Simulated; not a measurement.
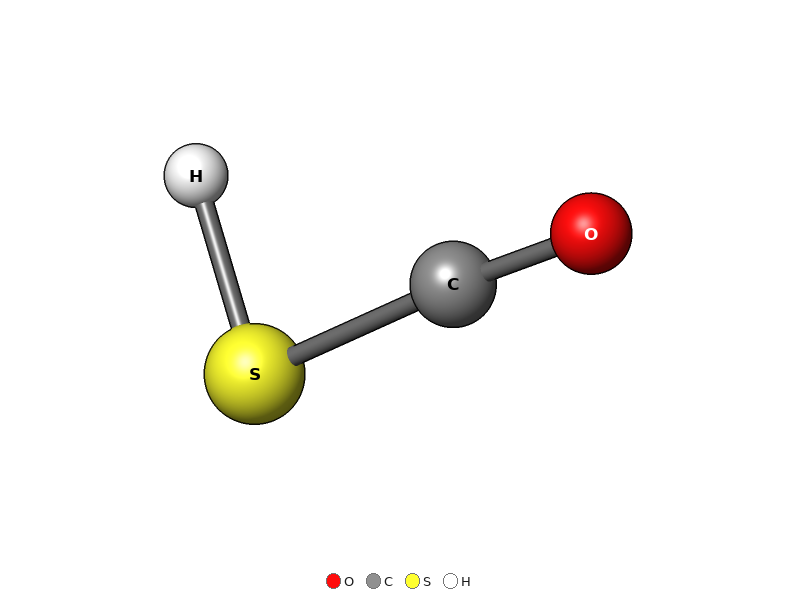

Charge +1, singlet. Computed geometry: PBE0-D4/def2-TZVP optimisation. No frequency run is at hand to confirm it as a minimum. Level of theory: RKS PBE0-D4/def2-TZVPP.

Computed properties:

The species is CHOS⁺.
- HOMO energy (Kohn–Sham orbital): −16.18 eV
- LUMO energy (Kohn–Sham orbital): −9.17 eV
- HOMO–LUMO gap: 7.01 eV

Run time: the PBE0-D4/def2-TZVPP run behind this (4 atoms in its input) took 0.9 s on 2 threads of Arm Neoverse V2. The host was shared, and the program was a development build.
